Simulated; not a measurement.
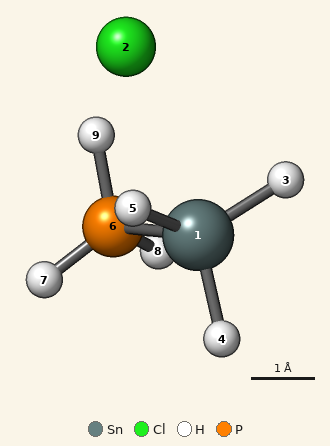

*The structure as given in the input (ball-and-stick view, seen at a tilt; atoms are numbered from 1 in the order of the input). Sticks mark near contacts.*

Bond lengths as drawn: H–P 1.40 to 1.50 Å, H–Sn 1.69 to 1.72 Å and P–Sn 2.58 Å.

# SnPH₆Cl: molecular dynamics (part 1 of 3)

System: SnPH₆Cl.
Method: RHF/def2-SVP.

It belongs to a series of runs on one base structure; here: dynamics from the highest image of the converged band. Figures and captions count atoms from 1; the log counts them from 0 in places.

## Input file
```yaml
crystal:
  periodic: [false, false, false]
  atoms:
    - { symbol: Sn, position_ang: [-0.318254, 0.181824, -0.323686] }
    - { symbol: Cl, position_ang: [0.251405, -1.452859, 2.601686] }
    - { symbol: H, position_ang: [0.780925, 1.182414, 0.472948] }
    - { symbol: H, position_ang: [-1.037916, 1.032422, -1.632025] }
    - { symbol: H, position_ang: [0.155149, -1.354759, -0.833872] }
    - { symbol: P, position_ang: [-2.296996, -0.172567, 1.299175] }
    - { symbol: H, position_ang: [-3.400441, -0.810964, 0.720177] }
    - { symbol: H, position_ang: [-2.843209, 1.028772, 1.765078] }
    - { symbol: H, position_ang: [-1.507364, -0.946387, 2.313718] }
basis:
  gaussian: { orbitals: def2-SVP }
hamiltonian:
  xc: hf
md:
  timestep: 0.5
  n_steps: 72
  ensemble: nve
  temperature: 100.0
  initial_velocities: maxwell_boltzmann
  seed: 8969
```

Machine: 1 thread of Arm Neoverse V2, 24 GiB of memory available, shared host.

Launched with:
```bash
dft run input.yaml --threads 1 --pin off --max-ram 2048MiB --backend cpu --events-out ev --progress --plain --runs-dir out
```

## The program's output
```
Engine: dft, aarch64-unknown-linux-gnu
Functional definition: HF
  exchange = exact_x
  correlation = 0
1048 factors; integrals over basis functions are off by at most 3.3e-4 eV
mean field evaluation 1: about -27665.3529 eV, gradient 2.2e1 eV
mean field evaluation 2: about -27665.3577 eV, gradient 2.2e1 eV
mean field evaluation 4: about -27667.3338 eV, gradient 1.8e0 eV
mean field evaluation 8: about -27667.3535 eV, gradient 3.4e-5 eV
mean field -27667.35353634 eV, -1016.7564888546 hartree, gradient 6.5e-6 eV, S^2 0.000000; 0 other end points of the search recorded, 0 dependent functions left out
the calculation of the forces begins
reference -27667.35353634 eV, -1016.7564888546 hartree; 30, 30 occupied and 62, 62 virtual orbitals, 1048 factors
md step     0: t =     0.00 fs  T =   100.0 K  F+E_penalty+E_count = -27667.35353634 eV  E_kin = 0.090482 eV  conserved = -27667.26305434 eV  (27 SCF iters)
these checks for a lower state are left out or cut short: starts, cluster_reference, orbital_swaps, neighbouring_geometries, increment
1048 factors; integrals over basis functions are off by at most 3.3e-4 eV
mean field evaluation 16: about -27667.3520 eV, gradient 1.4e-4 eV
mean field -27667.35201367 eV, -1016.7564328975 hartree, gradient 4.1e-6 eV, S^2 0.000000; 0 other end points of the search recorded, 0 dependent functions left out
the calculation of the forces begins
reference -27667.35201367 eV, -1016.7564328975 hartree; 30, 30 occupied and 62, 62 virtual orbitals, 1048 factors
md step     1: t =     0.50 fs  T =    98.3 K  F+E_penalty+E_count = -27667.35201367 eV  E_kin = 0.088978 eV  conserved = -27667.26303537 eV  (26 SCF iters)
[... from here on the SCF iterations and repeated set-up lines of each step are left out, up to the last step ...]
md step     2: t =     1.00 fs  T =    93.7 K  F+E_penalty+E_count = -27667.34772806 eV  E_kin = 0.084741 eV  conserved = -27667.26298729 eV  (26 SCF iters)
md step     3: t =     1.50 fs  T =    86.8 K  F+E_penalty+E_count = -27667.34142848 eV  E_kin = 0.078509 eV  conserved = -27667.26291969 eV  (26 SCF iters)
md step     4: t =     2.00 fs  T =    78.8 K  F+E_penalty+E_count = -27667.33417277 eV  E_kin = 0.071327 eV  conserved = -27667.26284598 eV  (26 SCF iters)
md step     5: t =     2.50 fs  T =    71.1 K  F+E_penalty+E_count = -27667.32711686 eV  E_kin = 0.064336 eV  conserved = -27667.26278064 eV  (26 SCF iters)
md step     6: t =     3.00 fs  T =    64.7 K  F+E_penalty+E_count = -27667.32128780 eV  E_kin = 0.058552 eV  conserved = -27667.26273593 eV  (26 SCF iters)
md step     7: t =     3.50 fs  T =    60.4 K  F+E_penalty+E_count = -27667.31739219 eV  E_kin = 0.054674 eV  conserved = -27667.26271835 eV  (26 SCF iters)
md step     8: t =     4.00 fs  T =    58.6 K  F+E_penalty+E_count = -27667.31570752 eV  E_kin = 0.052979 eV  conserved = -27667.26272886 eV  (27 SCF iters)
md step     9: t =     4.50 fs  T =    58.9 K  F+E_penalty+E_count = -27667.31607206 eV  E_kin = 0.053310 eV  conserved = -27667.26276165 eV  (27 SCF iters)
md step    10: t =     5.00 fs  T =    61.0 K  F+E_penalty+E_count = -27667.31797184 eV  E_kin = 0.055165 eV  conserved = -27667.26280711 eV  (27 SCF iters)
md step    11: t =     5.50 fs  T =    63.9 K  F+E_penalty+E_count = -27667.32068932 eV  E_kin = 0.057835 eV  conserved = -27667.26285457 eV  (26 SCF iters)
md step    12: t =     6.00 fs  T =    66.9 K  F+E_penalty+E_count = -27667.32347106 eV  E_kin = 0.060576 eV  conserved = -27667.26289462 eV  (26 SCF iters)
md step    13: t =     6.50 fs  T =    69.4 K  F+E_penalty+E_count = -27667.32567613 eV  E_kin = 0.062755 eV  conserved = -27667.26292122 eV  (26 SCF iters)
md step    14: t =     7.00 fs  T =    70.7 K  F+E_penalty+E_count = -27667.32687826 eV  E_kin = 0.063947 eV  conserved = -27667.26293119 eV  (26 SCF iters)
md step    15: t =     7.50 fs  T =    70.7 K  F+E_penalty+E_count = -27667.32691685 eV  E_kin = 0.063992 eV  conserved = -27667.26292445 eV  (26 SCF iters)
md step    16: t =     8.00 fs  T =    69.6 K  F+E_penalty+E_count = -27667.32590072 eV  E_kin = 0.062998 eV  conserved = -27667.26290278 eV  (26 SCF iters)
md step    17: t =     8.50 fs  T =    67.8 K  F+E_penalty+E_count = -27667.32417886 eV  E_kin = 0.061310 eV  conserved = -27667.26286927 eV  (26 SCF iters)
md step    18: t =     9.00 fs  T =    65.7 K  F+E_penalty+E_count = -27667.32229046 eV  E_kin = 0.059463 eV  conserved = -27667.26282754 eV  (26 SCF iters)
md step    19: t =     9.50 fs  T =    64.2 K  F+E_penalty+E_count = -27667.32090516 eV  E_kin = 0.058124 eV  conserved = -27667.26278150 eV  (26 SCF iters)
md step    20: t =    10.00 fs  T =    64.1 K  F+E_penalty+E_count = -27667.32075971 eV  E_kin = 0.058025 eV  conserved = -27667.26273462 eV  (28 SCF iters)
md step    21: t =    10.50 fs  T =    66.2 K  F+E_penalty+E_count = -27667.32259882 eV  E_kin = 0.059909 eV  conserved = -27667.26269009 eV  (26 SCF iters)
md step    22: t =    11.00 fs  T =    71.3 K  F+E_penalty+E_count = -27667.32712655 eV  E_kin = 0.064477 eV  conserved = -27667.26264954 eV  (26 SCF iters)
md step    23: t =    11.50 fs  T =    80.0 K  F+E_penalty+E_count = -27667.33498178 eV  E_kin = 0.072369 eV  conserved = -27667.26261235 eV  (26 SCF iters)
md step    24: t =    12.00 fs  T =    93.0 K  F+E_penalty+E_count = -27667.34675065 eV  E_kin = 0.084176 eV  conserved = -27667.26257501 eV  (26 SCF iters)
md step    25: t =    12.50 fs  T =   111.1 K  F+E_penalty+E_count = -27667.36302554 eV  E_kin = 0.100495 eV  conserved = -27667.26253100 eV  (25 SCF iters)
md step    26: t =    13.00 fs  T =   134.9 K  F+E_penalty+E_count = -27667.38450907 eV  E_kin = 0.122036 eV  conserved = -27667.26247269 eV  (24 SCF iters)
md step    27: t =    13.50 fs  T =   165.5 K  F+E_penalty+E_count = -27667.41214057 eV  E_kin = 0.149747 eV  conserved = -27667.26239377 eV  (24 SCF iters)
md step    28: t =    14.00 fs  T =   204.4 K  F+E_penalty+E_count = -27667.44720165 eV  E_kin = 0.184908 eV  conserved = -27667.26229409 eV  (24 SCF iters)
md step    29: t =    14.50 fs  T =   253.2 K  F+E_penalty+E_count = -27667.49133012 eV  E_kin = 0.229141 eV  conserved = -27667.26218901 eV  (22 SCF iters)
md step    30: t =    15.00 fs  T =   314.1 K  F+E_penalty+E_count = -27667.54632750 eV  E_kin = 0.284209 eV  conserved = -27667.26211850 eV  (22 SCF iters)
md step    31: t =    15.50 fs  T =   388.4 K  F+E_penalty+E_count = -27667.61360469 eV  E_kin = 0.351438 eV  conserved = -27667.26216642 eV  (21 SCF iters)
md step    32: t =    16.00 fs  T =   475.8 K  F+E_penalty+E_count = -27667.69302073 eV  E_kin = 0.430540 eV  conserved = -27667.26248026 eV  (21 SCF iters)
md step    33: t =    16.50 fs  T =   572.0 K  F+E_penalty+E_count = -27667.78084925 eV  E_kin = 0.517569 eV  conserved = -27667.26328044 eV  (21 SCF iters)
md step    34: t =    17.00 fs  T =   665.3 K  F+E_penalty+E_count = -27667.86682078 eV  E_kin = 0.602010 eV  conserved = -27667.26481077 eV  (21 SCF iters)
md step    35: t =    17.50 fs  T =   733.8 K  F+E_penalty+E_count = -27667.93112669 eV  E_kin = 0.663987 eV  conserved = -27667.26713948 eV  (21 SCF iters)
md step    36: t =    18.00 fs  T =   745.8 K  F+E_penalty+E_count = -27667.94449815 eV  E_kin = 0.674772 eV  conserved = -27667.26972596 eV  (21 SCF iters)
md step    37: t =    18.50 fs  T =   670.5 K  F+E_penalty+E_count = -27667.87759653 eV  E_kin = 0.606660 eV  conserved = -27667.27093691 eV  (22 SCF iters)
md step    38: t =    19.00 fs  T =   505.1 K  F+E_penalty+E_count = -27667.72550983 eV  E_kin = 0.457046 eV  conserved = -27667.26846396 eV  (22 SCF iters)
md step    39: t =    19.50 fs  T =   305.6 K  F+E_penalty+E_count = -27667.53846702 eV  E_kin = 0.276480 eV  conserved = -27667.26198661 eV  (22 SCF iters)
md step    40: t =    20.00 fs  T =   180.9 K  F+E_penalty+E_count = -27667.41987449 eV  E_kin = 0.163717 eV  conserved = -27667.25615709 eV  (22 SCF iters)
md step    41: t =    20.50 fs  T =   220.5 K  F+E_penalty+E_count = -27667.45651308 eV  E_kin = 0.199515 eV  conserved = -27667.25699804 eV  (22 SCF iters)
md step    42: t =    21.00 fs  T =   411.5 K  F+E_penalty+E_count = -27667.63599697 eV  E_kin = 0.372356 eV  conserved = -27667.26364091 eV  (21 SCF iters)
md step    43: t =    21.50 fs  T =   650.8 K  F+E_penalty+E_count = -27667.85851347 eV  E_kin = 0.588859 eV  conserved = -27667.26965443 eV  (21 SCF iters)
md step    44: t =    22.00 fs  T =   834.1 K  F+E_penalty+E_count = -27668.02612159 eV  E_kin = 0.754700 eV  conserved = -27667.27142135 eV  (22 SCF iters)
md step    45: t =    22.50 fs  T =   916.7 K  F+E_penalty+E_count = -27668.09936791 eV  E_kin = 0.829429 eV  conserved = -27667.26993940 eV  (27 SCF iters)
md step    46: t =    23.00 fs  T =   908.0 K  F+E_penalty+E_count = -27668.08901213 eV  E_kin = 0.821561 eV  conserved = -27667.26745077 eV  (22 SCF iters)
md step    47: t =    23.50 fs  T =   839.8 K  F+E_penalty+E_count = -27668.02514391 eV  E_kin = 0.759830 eV  conserved = -27667.26531435 eV  (22 SCF iters)
md step    48: t =    24.00 fs  T =   742.9 K  F+E_penalty+E_count = -27667.93612092 eV  E_kin = 0.672217 eV  conserved = -27667.26390415 eV  (22 SCF iters)
md step    49: t =    24.50 fs  T =   639.2 K  F+E_penalty+E_count = -27667.84150350 eV  E_kin = 0.578394 eV  conserved = -27667.26310905 eV  (22 SCF iters)
md step    50: t =    25.00 fs  T =   541.5 K  F+E_penalty+E_count = -27667.75265553 eV  E_kin = 0.489957 eV  conserved = -27667.26269859 eV  (22 SCF iters)
md step    51: t =    25.50 fs  T =   456.6 K  F+E_penalty+E_count = -27667.67562937 eV  E_kin = 0.413155 eV  conserved = -27667.26247418 eV  (23 SCF iters)
md step    52: t =    26.00 fs  T =   388.5 K  F+E_penalty+E_count = -27667.61386928 eV  E_kin = 0.351564 eV  conserved = -27667.26230557 eV  (23 SCF iters)
md step    53: t =    26.50 fs  T =   340.3 K  F+E_penalty+E_count = -27667.57005350 eV  E_kin = 0.307931 eV  conserved = -27667.26212223 eV  (23 SCF iters)
md step    54: t =    27.00 fs  T =   315.2 K  F+E_penalty+E_count = -27667.54710845 eV  E_kin = 0.285210 eV  conserved = -27667.26189868 eV  (23 SCF iters)
md step    55: t =    27.50 fs  T =   317.1 K  F+E_penalty+E_count = -27667.54857101 eV  E_kin = 0.286925 eV  conserved = -27667.26164596 eV  (23 SCF iters)
md step    56: t =    28.00 fs  T =   350.3 K  F+E_penalty+E_count = -27667.57841264 eV  E_kin = 0.317000 eV  conserved = -27667.26141247 eV  (22 SCF iters)
md step    57: t =    28.50 fs  T =   418.9 K  F+E_penalty+E_count = -27667.64031308 eV  E_kin = 0.379018 eV  conserved = -27667.26129532 eV  (22 SCF iters)
md step    58: t =    29.00 fs  T =   524.7 K  F+E_penalty+E_count = -27667.73622296 eV  E_kin = 0.474760 eV  conserved = -27667.26146281 eV  (22 SCF iters)
md step    59: t =    29.50 fs  T =   665.0 K  F+E_penalty+E_count = -27667.86391927 eV  E_kin = 0.601742 eV  conserved = -27667.26217776 eV  (22 SCF iters)
md step    60: t =    30.00 fs  T =   828.3 K  F+E_penalty+E_count = -27668.01328300 eV  E_kin = 0.749492 eV  conserved = -27667.26379128 eV  (22 SCF iters)
md step    61: t =    30.50 fs  T =   989.1 K  F+E_penalty+E_count = -27668.16157101 eV  E_kin = 0.894946 eV  conserved = -27667.26662464 eV  (22 SCF iters)
md step    62: t =    31.00 fs  T =  1104.3 K  F+E_penalty+E_count = -27668.26975717 eV  E_kin = 0.999167 eV  conserved = -27667.27058973 eV  (22 SCF iters)
md step    63: t =    31.50 fs  T =  1118.0 K  F+E_penalty+E_count = -27668.28597023 eV  E_kin = 1.011563 eV  conserved = -27667.27440688 eV  (22 SCF iters)
md step    64: t =    32.00 fs  T =   986.2 K  F+E_penalty+E_count = -27668.16718286 eV  E_kin = 0.892304 eV  conserved = -27667.27487860 eV  (22 SCF iters)
md step    65: t =    32.50 fs  T =   727.2 K  F+E_penalty+E_count = -27667.92643299 eV  E_kin = 0.657973 eV  conserved = -27667.26845994 eV  (22 SCF iters)
md step    66: t =    33.00 fs  T =   463.2 K  F+E_penalty+E_count = -27667.67647503 eV  E_kin = 0.419093 eV  conserved = -27667.25738189 eV  (22 SCF iters)
md step    67: t =    33.50 fs  T =   368.3 K  F+E_penalty+E_count = -27667.58565556 eV  E_kin = 0.333233 eV  conserved = -27667.25242268 eV  (23 SCF iters)
md step    68: t =    34.00 fs  T =   515.2 K  F+E_penalty+E_count = -27667.72577269 eV  E_kin = 0.466171 eV  conserved = -27667.25960123 eV  (21 SCF iters)
md step    69: t =    34.50 fs  T =   797.9 K  F+E_penalty+E_count = -27667.99235385 eV  E_kin = 0.721962 eV  conserved = -27667.27039228 eV  (22 SCF iters)
md step    70: t =    35.00 fs  T =  1042.3 K  F+E_penalty+E_count = -27668.21841620 eV  E_kin = 0.943083 eV  conserved = -27667.27533298 eV  (27 SCF iters)
md step    71: t =    35.50 fs  T =  1147.1 K  F+E_penalty+E_count = -27668.31193583 eV  E_kin = 1.037923 eV  conserved = -27667.27401331 eV  (22 SCF iters)
these checks for a lower state are left out or cut short: starts, cluster_reference, orbital_swaps, neighbouring_geometries, increment
1048 factors; integrals over basis functions are off by at most 1.3e-3 eV
mean field -27668.27444047 eV, -1016.7903314572 hartree, gradient 3.8e-5 eV, S^2 0.000000; 0 other end points of the search recorded, 0 dependent functions left out
the calculation of the forces begins
reference -27668.27444047 eV, -1016.7903314572 hartree; 30, 30 occupied and 62, 62 virtual orbitals, 1048 factors
1048 factors; integrals over basis functions are off by at most 1.3e-3 eV
mean field -27668.27444047 eV, -1016.7903314572 hartree, gradient 3.8e-5 eV, S^2 0.000000; 1 other end points of the search recorded, 0 dependent functions left out
the calculation of the forces begins
reference -27668.27444047 eV, -1016.7903314572 hartree; 30, 30 occupied and 62, 62 virtual orbitals, 1048 factors
md step    72: t =    36.00 fs  T =  1109.9 K  F+E_penalty+E_count = -27668.27444047 eV  E_kin = 1.004262 eV  conserved = -27667.27017830 eV  (27 SCF iters)
```

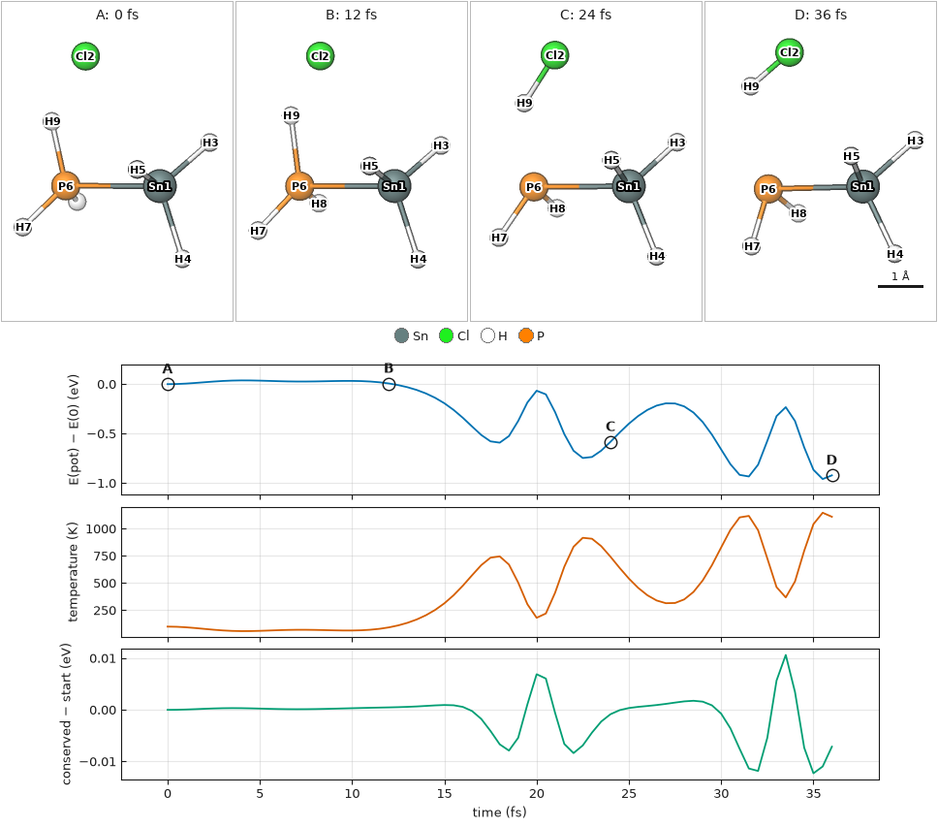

*Frames of the molecular dynamics (ball-and-stick, seen at a tilt) above the curves, on which the letters mark them.*

The trajectory kept here has 73 frames over 36 fs. The temperature starts at 100 K, ranges from 59 to 1147 K and averages 651 K over the second half. The potential energy ends 0.921 eV below its first value. The conserved quantity stays within 0.023 eV. After an unweighted best fit of the last frame on the first, the root-mean-square displacement is 0.38 Å, and H9 has moved furthest (0.87 Å).

```
Total energy: -27668.27444047 eV, -1016.7903314572 hartree
Atom 0 at    -0.333261     0.184547    -0.325062 Å, force     0.568524     0.518042     0.878005 eV/Å
Atom 1 at     0.323298    -1.493702     2.640383 Å, force    -0.992751    -0.246518     0.652073 eV/Å
Atom 2 at     0.832114     1.205036     0.507652 Å, force    -0.550643    -0.256412    -0.314586 eV/Å
Atom 3 at    -0.710864     0.898078    -1.817230 Å, force    -0.304579     0.164806    -0.139699 eV/Å
Atom 4 at     0.489502    -1.251614    -0.664004 Å, force    -0.112199    -0.349784    -0.047212 eV/Å
Atom 5 at    -2.371489    -0.142310     1.276076 Å, force    -0.417692     0.836651    -1.668691 eV/Å
Atom 6 at    -3.256894    -0.384862     0.166051 Å, force     0.132114    -0.014068     0.620113 eV/Å
Atom 7 at    -2.688630     1.255831     1.345518 Å, force     0.116495    -0.470636     0.073684 eV/Å
Atom 8 at    -0.990106    -1.404959     2.778977 Å, force     1.560731    -0.182082    -0.053688 eV/Å
Dipole moment:    -0.341913     0.088629    -0.127313 e Å
```

## Trajectory as extended XYZ (Å, eV, eV/Å), 49 of the 73 frames kept, from step=0 to step=72
```
9
Properties=species:S:1:pos:R:3:forces:R:3 step=0 time_fs=0.0 energy=-27667.35354 temperature=100.0
Sn   -0.3183    0.1818   -0.3237   -0.0039  -0.0040   0.0053
Cl    0.2514   -1.4529    2.6017    0.0000   0.0012   0.0002
H     0.7809    1.1824    0.4729    0.0006   0.0009  -0.0014
H    -1.0379    1.0324   -1.6320   -0.0003  -0.0001  -0.0006
H     0.1551   -1.3548   -0.8339    0.0004   0.0021   0.0001
P    -2.2970   -0.1726    1.2992   -0.0009  -0.0014  -0.0032
H    -3.4004   -0.8110    0.7202    0.0001  -0.0006  -0.0028
H    -2.8432    1.0288    1.7651    0.0031   0.0028   0.0024
H    -1.5074   -0.9464    2.3137    0.0009  -0.0010   0.0000
```

The run behind this (9 atoms in its input) needed 2.5 min of wall time on one thread of Arm Neoverse V2. The machine was shared, and the program was a development build.
